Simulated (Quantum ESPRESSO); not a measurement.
# O K-edge XANES of TiO2 (Rutile, P4_2/mnm), part 3 of 4

Aim: the near-edge shape at the O K edge of TiO2 (Rutile, P4_2/mnm), and what the core hole does to it.

Quantum ESPRESSO 7.5; X-ray absorption near-edge structure, plane-wave PAW PBE, one-electron final states by a Lanczos continued fraction.

So far. Step 2 (Ground state of the crystal): The mesh shows a gap of 1.90 eV, so the hole is first treated in a charged cell, without the excited electron. Step 3 (Spectrum without a core hole, O atom 3): Main maxima below 24 eV (height): 1.5 eV (1.71), 4.5 eV (2.12), 10.1 eV (0.94), 13.5 eV (1.70) and 16.2 eV (1.77). A K edge sees empty p states; the first features are O p mixed into the empty d states of the Ti neighbours, and the broad ones above probably into the cations' higher empty bands.

## (8) Spectrum with FCH, O atom 3

The Lanczos recursion gives the spectrum without computing empty bands; each polarisation needs a run of its own on the full k mesh. xe0 is set between filled and empty states, and states below it are cut. The file of filecore holds the core orbital, taken from the hole-free data set.

Input file xspectra.in:

```
&input_xspectra
   calculation='xanes_dipole', edge='K'
   prefix='x', outdir='tmp', xiabs=2, xe0=10.0217
   xonly_plot=.false., x_save_file='xanes.sav'
   xniter=3000, xcheck_conv=20, xerror=0.005
   xcoordcrys=.false., xepsilon(1)=1, xepsilon(2)=0, xepsilon(3)=0
/
&plot
   xnepoint=413, xemin=-10, xemax=45, terminator=.true., cut_occ_states=.true.
   xgamma=0.4
/
&pseudos
   filecore='../O.wfc'
/
&cut_occ
   cut_desmooth=0.1, cut_stepl=0.05, cut_stepu=0.05, cut_ierror=1e-5
/
5 5 5 0 0 0
```

xspectra_1.in, as its differences from xspectra.in of step 8:

```diff
@@ -5,3 +5,3 @@
    xniter=3000, xcheck_conv=20, xerror=0.005
-   xcoordcrys=.false., xepsilon(1)=1, xepsilon(2)=0, xepsilon(3)=0
+   xcoordcrys=.false., xepsilon(1)=0, xepsilon(2)=0, xepsilon(3)=1
 /
```

The run is started by

```bash
$ OMP_NUM_THREADS=1 mpirun --oversubscribe --bind-to none -np 8 xspectra.x -nk 8 -in xspectra.in > xspectra.out
```

Log:

```text
     [... banner and references ...]
Reading input_file

     calculation: xanes_dipole

     xepsilon  [cartesian coordinates]:   1.000000   0.000000   0.000000

     xonly_plot: FALSE
        => complete calculation: Lanczos + spectrum plot

     filecore (core-wavefunction file): ../O.wfc

     main plot parameters:
        cut_occ_states: TRUE
        gamma_mode:  constant
        -> using xgamma [eV]:  0.40
        xemin [eV]: -10.00
        xemax [eV]:  45.00
        xnepoint:  413
        xe0 [eV]:  10.021700 (energy zero read in input file)

     WARNING: variable ef_r is obsolete

                      Reading SCF save directory: x.save

     tmp/x.save/

     Exchange-correlation= PBE
                           (   1   4   3   4   0   0   0)

     G-vector sticks info

                           Getting the Fermi energy

     From SCF save directory:
        ehomo [eV]:    9.1507 (highest occupied level)
        elumo [eV]:   10.8927 (lowest occupied level)
        ef    [eV]:    9.1507

     -> ef (in eV) will be written in x_save_file

                           Energy zero of the spectrum

     -> ef will NOT be used as energy zero of the spectrum
       (because xe0 read in input file)

     G-vector sticks info

     bravais-lattice index     =            0
     lattice parameter (alat)  =      10.3219  a.u.
     unit-cell volume          =     841.7406 (a.u.)^3
     number of atoms/cell      =           12
     number of atomic types    =            3
     number of electrons       =        96.00
     number of Kohn-Sham states=           52
     kinetic-energy cutoff     =      52.0000  Ry
     charge density cutoff     =     560.0000  Ry
     Exchange-correlation= PBE
                           (   1   4   3   4   0   0   0)

     celldm(1)=  10.321869  celldm(2)=   0.000000  celldm(3)=   0.000000
     celldm(4)=   0.000000  celldm(5)=   0.000000  celldm(6)=   0.000000

     crystal axes: (cart. coord. in units of alat)
               a(1) = (   0.840739   0.000000   0.541440 )
               a(2) = (   0.000000   0.840739   0.541440 )
               a(3) = (  -0.840739   0.000000   0.541440 )

     reciprocal axes: (cart. coord. in units 2 pi/alat)
               b(1) = (  0.594715 -0.594715  0.923463 )
               b(2) = (  0.000000  1.189429 -0.000000 )
               b(3) = ( -0.594715 -0.594715  0.923463 )

     PseudoPot. #1 for Ti:     Pseudo is Projector augmented-wave + core cor, Zval = 12.0

     ../pp/O.pbe-n-kjpaw-1sch.UPF
     Pseudo is Projector augmented-wave + core cor, Zval =  7.0
     Shape of augmentation charge: PSQ
     Using radial grid of 1095 points,  4 beta functions with:
                l(1) =   0
                l(2) =   0
                l(3) =   1
                l(4) =   1
     Q(r) pseudized with 0 coefficients

     ../pp/O.pbe-n-kjpaw.UPF
     Pseudo is Projector augmented-wave + core cor, Zval =  6.0
     Shape of augmentation charge: PSQ
     Using radial grid of 1095 points,  4 beta functions with:
                l(1) =   0
                l(2) =   0
                l(3) =   1
                l(4) =   1
     Q(r) pseudized with 0 coefficients

     atomic species   valence    mass     pseudopotential
     Ti               12.00     1.00000     Ti( 1.00)
     Oh                7.00     1.00000     O ( 1.00)
     O                 6.00     1.00000     O ( 1.00)

      4 Sym. Ops. (no inversion) found

   Cartesian axes

     site n.     atom                  positions (alat units)
         1        Ti     tau(   1) = (  -0.4203696   0.4203696   0.8121604  )
         2        Ti     tau(   2) = (   0.4203696   0.4203696   0.8121604  )
         3        Ti     tau(   3) = (   0.0000000   0.0000000   0.0000000  )
         4        Ti     tau(   4) = (   0.0000000   0.0000000   0.5414403  )
         5        Oh     tau(   5) = (  -0.1639778   0.1639778   0.8121604  )
         6        O      tau(   6) = (  -0.1639778   0.1639778   0.2707201  )
         7        O      tau(   7) = (  -0.2563918   0.5843474   0.5414403  )
[...]
9        O      tau(   9) = (   0.1639778   0.6767614   1.3536007  )
        10        O      tau(  10) = (   0.1639778   0.6767614   0.8121604  )
        11        O      tau(  11) = (  -0.5843474   0.2563918   0.5414403  )
        12        O      tau(  12) = (   0.2563918   0.2563918   0.5414403  )

     number of k points=   125

     Number of k-points >= 100: set verbosity='high' to print them.

     Dense  grid:   188287 G-vectors     FFT dimensions: (  80,  80,  80)

     Smooth grid:    42573 G-vectors     FFT dimensions: (  48,  48,  48)

     The potential is recalculated from file :
     tmp/x.save/charge-density

     Starting wfcs are   72 atomic wfcs
     Checking if some PAW data can be deallocated...

               Reading core wavefunction file for the absorbing atom

     ../O.wfc successfully read

                              Attributing the PAW radii
                     for the absorbing atom [units: Bohr radius]

        PAW proj 1: r_paw(l= 0)= 1.95  (1.5*r_cut)
        PAW proj 2: r_paw(l= 0)= 1.95  (1.5*r_cut)
        PAW proj 3: r_paw(l= 1)= 2.03  (1.5*r_cut)
        PAW proj 4: r_paw(l= 1)= 2.03  (1.5*r_cut)

        NB: The calculation will not necessary use all these r_paw values.
            - For a edge in the electric-dipole approximation,
              only the r_paw(l=1) values are used.
            - For a K edge in the electric-quadrupole approximation,
              only the r_paw(l=2) values are used.

            - For a L2 or L3 edge in the electric-quadrupole approximation,

              all projectors (s, p and d) are used.

     init_gipaw_1: projectors nearly linearly dependent:
     ntyp =  1, l/n1/n2 =  2 2 1  0.99156762

                          Starting XANES calculation
                     in the electric dipole approximation

     Method of calculation based on the Lanczos recursion algorithm
        - STEP 1: Construction of a kpoint-dependent Lanczos basis,
          in which the Hamiltonian is tridiagonal (each 'iter'
          corresponds to the calculation of one more Lanczos vector)
        - STEP 2: Calculation of the cross-section as a continued fraction
          averaged over the k-points.

     ... Begin STEP 1 ...

        Radial transition matrix element(s) used in the calculation of the
        initial vector of the Lanczos basis (|tilde{phi}_abs> normalized)
        | For PAW proj. (l=1) #1: radial matrix element =   0.158955460
        | For PAW proj. (l=1) #2: radial matrix element =   0.203554481

NB: the    16 k-point are not all listed below because npool=  8
        |-------------------------------------------------------------
        ! k-point #     1:  ( 0.0000,  0.0000,  0.0000),  0.0160,   1
        |-------------------------------------------------------------
 okvan= T
        |   Norm of the initial Lanczos vector: 0.10992428E+00
        |   Estimated error at iter     20:   1.00520712
        |   Estimated error at iter     40:   0.95497366
        |   Estimated error at iter     60:   0.76291178
        |   Estimated error at iter     80:   0.64511384
        |   Estimated error at iter    100:   0.34206333
[...]
!   => CONVERGED at iter    440 with error=  0.00471897
        |-------------------------------------------------------------
        ! k-point #     2:  (-0.1189, -0.1189,  0.1847),  0.0160,   1
        |-------------------------------------------------------------
 okvan= T
        |   Norm of the initial Lanczos vector: 0.10993269E+00
[...]
!   => CONVERGED at iter    560 with error=  0.00443247
        |-------------------------------------------------------------
     [... 13 further k-points ...]
        ! k-point #    16:  ( 0.0000,  0.7137,  0.0000),  0.0160,   1
        |-------------------------------------------------------------
 okvan= T
        |   Norm of the initial Lanczos vector: 0.10994427E+00
[...]
|   Estimated error at iter    420:   0.00805391
        |   Estimated error at iter    440:   0.01498241
        |   Estimated error at iter    460:   0.00762252
        !   => CONVERGED at iter    480 with error=  0.00459321

     Results of STEP 1 successfully written in x_save_file
     x_save_file name:
     ->  xanes.sav
     x_save_file version:  2

     ... End STEP 1 ...

     ... Begin STEP 2 ...

     The spectrum is calculated using the following parameters:
        xe0 [eV]:   10.0217
        the occupied states are elimintate from the spectrum
        xemin [eV]: -10.00
        xemax [eV]:  45.00
        xnepoint:  413
        constant broadening parameter [eV]:    0.400
        Core level energy [eV]:  -543.1
         (from electron binding energy of neutral atoms in X-ray data booklet)

     Cross-section successfully written in xanes.dat

     ... End STEP 2 ...

                                END JOB XSpectra
```

Elapsed: 93 s, on 8 MPI ranks of Arm Neoverse V2, shared host; peak memory 0.19 GiB.

The O K spectrum, O atom 3, full core hole (charged cell) (energy from the lowest empty level; intensity scaled to a mean of 1 over the first 20 eV; the points at xe0, where the cut of filled states can leave a spike, are interpolated; polarised curves are means over the symmetry-equivalent atoms):

```csv
E (eV),isotropic,ε ⊥ c,ε ∥ c
-2.0,0.07,0.07,0.06
-0.5,0.23,0.25,0.19
1.0,1.46,1.58,1.23
2.5,0.67,0.63,0.75
4.0,1.84,1.57,2.38
5.5,0.40,0.41,0.39
7.0,0.23,0.22,0.23
8.5,0.58,0.58,0.58
10.0,1.36,1.30,1.50
11.5,1.18,1.05,1.45
13.0,1.83,1.72,2.05
14.5,1.33,1.43,1.13
16.0,1.44,1.66,1.00
17.5,0.64,0.71,0.50
19.0,0.38,0.40,0.33
20.5,0.49,0.40,0.67
22.0,0.62,0.58,0.72
23.5,0.99,1.19,0.61
25.0,0.74,0.80,0.63
26.5,0.81,0.95,0.53
28.0,0.46,0.44,0.50
29.5,0.52,0.44,0.70
31.0,0.72,0.60,0.97
```

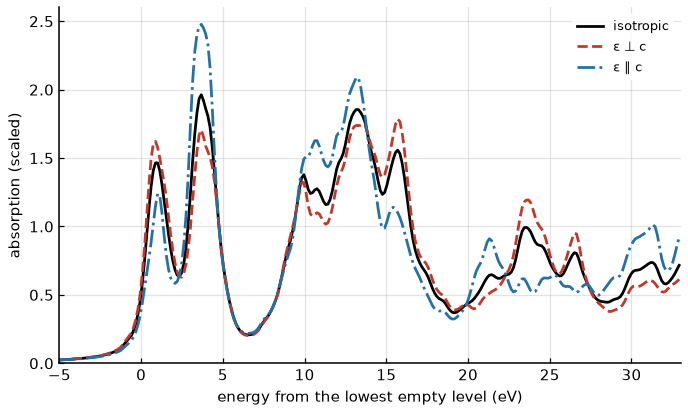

The O K edge, O atom 3, full core hole (charged cell): main maxima at 3.7, 13.2 and 15.7 eV.

Main maxima below 24 eV (height): 0.9 eV (1.47), 3.7 eV (1.96), 10.0 eV (1.38), 10.8 eV (1.28), 13.2 eV (1.85) and 15.7 eV (1.56). A K edge sees empty p states; the first features are O p mixed into the empty d states of the Ti neighbours, and the broad ones above probably into the cations' higher empty bands. Ti is d⁰ and octahedral here, so the pair, 2.8 eV apart, is its t₂g and e_g bands.

The hole costs E(hole) − E(ground) = 526.80 eV, and the lowest empty level of the hole cell lies at 10.89 eV, which puts the zero at 537.70 eV. One term is added: -8.91 eV, since the hole is spin-paired here and a spin-polarised one costs that much less in the free atom (computed apart). The photon energy is then 528.79 eV. The functional and the charged cell's background leave an error of a few eV in such absolute values.

## (9) Another broadening

The final state's lifetime shortens with energy, so measured features broaden above the edge; the saved Lanczos coefficients are redrawn with a width that grows.

Input file xspectra_plot.in:

```
&input_xspectra
   calculation='xanes_dipole', edge='K'
   prefix='x', outdir='tmp', xiabs=2, xe0=10.0217
   xonly_plot=.true., x_save_file='xanes.sav'
   xniter=3000, xcheck_conv=20, xerror=0.005
   xcoordcrys=.false., xepsilon(1)=1, xepsilon(2)=0, xepsilon(3)=0
/
&plot
   xnepoint=413, xemin=-10, xemax=45, terminator=.true., cut_occ_states=.true.
   gamma_mode='variable', gamma_energy(1)=4, gamma_energy(2)=25, gamma_value(1)=0.3, gamma_value(2)=2.5
/
&pseudos
   filecore='../O.wfc'
/
&cut_occ
   cut_desmooth=0.1, cut_stepl=0.05, cut_stepu=0.05, cut_ierror=1e-5
/
5 5 5 0 0 0
```

The run is started by

```bash
$ OMP_NUM_THREADS=1 xspectra.x -in xspectra_plot.in > xspectra_plot.out
```

Log:

```text
     [... banner and references ...]
Reading input_file
     -------------------------------------------------------------------------

     calculation: xanes_dipole

     xonly_plot: TRUE
        => only the spectrum plot

     main plot parameters:
        cut_occ_states: TRUE
        gamma_mode:  variable
        -> first, constant up to point ( 4.00, 0.30) [eV]
        -> then, linear up to point (25.00, 2.50) [eV]
        -> finally, constant up to xemax
        xemin [eV]: -10.00
        xemax [eV]:  45.00
        xnepoint:  413
[...]
xemin [eV]: -10.00
        xemax [eV]:  45.00
        xnepoint:  413
        energy-dependent broadening parameter:
         -> first, constant up to point ( 4.00, 0.30) [eV]
         -> then, linear up to point (25.00, 2.50) [eV]
         -> finally, constant up to xemax
        Core level energy [eV]:  -543.1
         (from electron binding energy of neutral atoms in X-ray data booklet)

     Cross-section successfully written in xanes.dat

     -------------------------------------------------------------------------
                                END JOB XSpectra
     -------------------------------------------------------------------------
[key lines of the parts left out:]
Fermi level [eV]:   9.1507
```

The job ended after 4.1 s (1 MPI rank; peak memory 0.05 GiB).

With a Lorentzian half width 0.3 eV up to 4 eV, rising linearly to 2.5 eV at 25 eV (counted from xe0, 0.9 eV below the zero used here), the maxima are 0.9 eV (1.65), 3.5 eV (2.08), 13.2 eV (1.43) and 23.8 eV (0.73).

## (10) Cell without a hole, the energy reference

The cell and mesh change for the next run, so it gets a reference energy of its own.

Input file scf.in:

```
&control
   calculation='scf', prefix='x', pseudo_dir='../pp', outdir='tmp', tprnfor=.true.
/
&system
   ibrav=0, nat=6, ntyp=2, nbnd=28
   ecutwfc=52, ecutrho=560
   occupations='fixed'
/
&electrons
   conv_thr=6.0e-08, electron_maxstep=120
   mixing_beta=0.5
/
ATOMIC_SPECIES
Ti 1.0 Ti.pbe-spn-kjpaw.UPF
O 1.0 O.pbe-n-kjpaw.UPF
CELL_PARAMETERS angstrom
  0.00000000 0.00000000 2.95740000
  4.59220000 0.00000000 0.00000000
  0.00000000 4.59220000 0.00000000
ATOMIC_POSITIONS crystal
Ti   0.50000000 0.50000000 0.50000000
Ti   0.00000000 0.00000000 0.00000000
O    0.50000000 0.80496000 0.19504000
O    0.00000000 0.69504000 0.69504000
O    0.50000000 0.19504000 0.80496000
O    0.00000000 0.30496000 0.30496000
K_POINTS automatic
6 4 4 0 0 0
```

The run is started by

```bash
$ OMP_NUM_THREADS=1 mpirun --oversubscribe --bind-to none -np 8 pw.x -nk 8 -in scf.in > scf.out
```

Log:

```text
     [... banner and references ...]
[banner, memory and clock lines left out]
using ibrav=0 with symmetry is DISCOURAGED, use correct ibrav instead

     G-vector sticks info

     bravais-lattice index     =            0
     lattice parameter (alat)  =       5.5887  a.u.
     unit-cell volume          =     420.8703 (a.u.)^3
     number of atoms/cell      =            6
     number of atomic types    =            2
     number of electrons       =        48.00
[...]
atom    1 type  1   force =     0.00000000    0.00000000    0.00000000
     atom    2 type  1   force =     0.00000000    0.00000000    0.00000000
     atom    3 type  2   force =    -0.00361179    0.00361179    0.00000000
     atom    4 type  2   force =     0.00361179    0.00361179    0.00000000
     atom    5 type  2   force =     0.00361179   -0.00361179    0.00000000
     atom    6 type  2   force =    -0.00361179   -0.00361179    0.00000000

     Total force =     0.010216     Total SCF correction =     0.000084

     XML data file, charge density, pseudopotentials, collected wavefunctions
[key lines of the parts left out:]
!    total energy              =    -534.80299396 Ry
convergence has been achieved in  15 iterations
```

It took 10 s on 8 MPI ranks; peak memory 0.13 GiB; 81 s of CPU time.

## (11) Cell with FCH, O atom 3

A smaller cell brings the holes closer; here they are 3.0 Å apart.

Changed against the first core-hole run: supercell atoms from 12 to 6.

Changes to scf.in since step 10:

```diff
@@ -4,5 +4,6 @@
 &system
-   ibrav=0, nat=6, ntyp=2, nbnd=28
+   ibrav=0, nat=6, ntyp=3, nbnd=28
    ecutwfc=52, ecutrho=560
    occupations='fixed'
+   tot_charge=1
 /
@@ -14,2 +15,3 @@
 Ti 1.0 Ti.pbe-spn-kjpaw.UPF
+Oh 1.0 O.pbe-n-kjpaw-1sch.UPF
 O 1.0 O.pbe-n-kjpaw.UPF
@@ -22,3 +24,3 @@
 Ti   0.00000000 0.00000000 0.00000000
-O    0.50000000 0.80496000 0.19504000
+Oh   0.50000000 0.80496000 0.19504000
 O    0.00000000 0.69504000 0.69504000
```

Log:

```text
     [... banner and references ...]
[banner, memory and clock lines left out]
using ibrav=0 with symmetry is DISCOURAGED, use correct ibrav instead

     G-vector sticks info

     bravais-lattice index     =            0
     lattice parameter (alat)  =       5.5887  a.u.
     unit-cell volume          =     420.8703 (a.u.)^3
     number of atoms/cell      =            6
     number of atomic types    =            3
     number of electrons       =        48.00
[...]
atom    1 type  1   force =    -0.06880313    0.06880313    0.00000000
     atom    2 type  1   force =     0.11618446   -0.11618446    0.00000000
     atom    3 type  2   force =    -0.01925075    0.01925075    0.00000000
     atom    4 type  3   force =     0.01894986    0.01269708    0.00000000
     atom    5 type  3   force =    -0.03438335    0.03438335    0.00000000
     atom    6 type  3   force =    -0.01269708   -0.01894986    0.00000000

     Total force =     0.201523     Total SCF correction =     0.000086

     XML data file, charge density, pseudopotentials, collected wavefunctions
[key lines of the parts left out:]
!    total energy              =    -545.80593180 Ry
convergence has been achieved in  22 iterations
```

Run time: 15 s. Hardware: 8 MPI ranks; peak memory 0.13 GiB.

## (12) Spectrum with FCH, O atom 3

Changed against the first core-hole run: supercell atoms from 12 to 6.

Changes to xspectra.in since step 8:

```diff
@@ -2,3 +2,3 @@
    calculation='xanes_dipole', edge='K'
-   prefix='x', outdir='tmp', xiabs=2, xe0=10.0217
+   prefix='x', outdir='tmp', xiabs=2, xe0=9.8991
    xonly_plot=.false., x_save_file='xanes.sav'
@@ -17,2 +17,2 @@
 /
-5 5 5 0 0 0
+8 5 5 0 0 0
```

The run is started by

```bash
$ OMP_NUM_THREADS=1 mpirun --oversubscribe --bind-to none -np 8 xspectra.x -nk 8 -in xspectra.in > xspectra.out
```

Log:

```text
     [... banner and references ...]
Reading input_file

     calculation: xanes_dipole

     xepsilon  [cartesian coordinates]:   1.000000   0.000000   0.000000

     xonly_plot: FALSE
        => complete calculation: Lanczos + spectrum plot

     filecore (core-wavefunction file): ../O.wfc

     main plot parameters:
        cut_occ_states: TRUE
        gamma_mode:  constant
        -> using xgamma [eV]:  0.40
        xemin [eV]: -10.00
        xemax [eV]:  45.00
        xnepoint:  413
        xe0 [eV]:   9.899100 (energy zero read in input file)

[...]
Results of STEP 1 successfully written in x_save_file
     x_save_file name:
     ->  xanes.sav
     x_save_file version:  2

     ... End STEP 1 ...

     ... Begin STEP 2 ...

     The spectrum is calculated using the following parameters:
        xe0 [eV]:    9.8991
        the occupied states are elimintate from the spectrum
        xemin [eV]: -10.00
        xemax [eV]:  45.00
        xnepoint:  413
        constant broadening parameter [eV]:    0.400
        Core level energy [eV]:  -543.1
         (from electron binding energy of neutral atoms in X-ray data booklet)

     Cross-section successfully written in xanes.dat

     ... End STEP 2 ...

                                END JOB XSpectra
```

Wall time 31 s (8 MPI ranks); peak memory 0.12 GiB.

These settings depart from the first run's and aren't meant as converged.

The scaled spectrum changes by 12 % r.m.s. Another feature, at 14.0 eV (1.99), becomes the highest below 16 eV; the one at 3.7 eV (1.96) is now at 3.7 eV (1.74).

```csv
E (eV),first run,this run
-2.0,0.07,0.07
-0.5,0.23,0.24
1.0,1.46,1.38
2.5,0.67,0.77
4.0,1.84,1.65
5.5,0.40,0.53
7.0,0.23,0.22
8.5,0.58,0.50
10.0,1.36,1.17
11.5,1.18,1.14
13.0,1.83,1.62
14.5,1.33,1.67
16.0,1.44,1.44
17.5,0.64,0.66
19.0,0.38,0.42
20.5,0.49,0.53
22.0,0.62,0.71
23.5,0.99,1.05
25.0,0.74,0.76
26.5,0.81,0.79
28.0,0.46,0.49
29.5,0.52,0.49
31.0,0.72,0.76
```

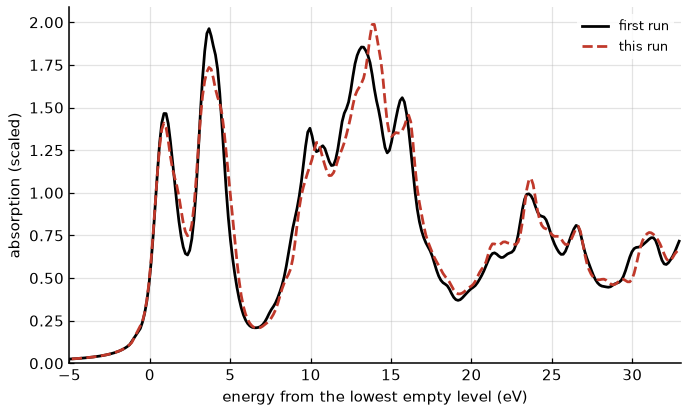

This run beside the first core-hole run.

(Continued in part 4 of 4.)

[Banner, clock and machine lines of the logs are left out without a mark of their own.]

[Logs are printed without paths, hosts, clocks, repeated set-up lines and the standing remarks that a program may print on its own settings, such as how far it seeks lower states.]

[Hosts, paths, dates, database ids (printed as entryN), source tags and the programs' standing remarks are cut or masked in the printed files.]

[Lists of maxima count a maximum above −3 eV only where it reaches 4 % of the highest in the window and stands out from its surroundings by 2 % of it (1.5 % where it reaches 55 %); shoulders and weaker maxima are passed over, and of the rest the first, up to two pre-edge ones and the few strongest are named.]
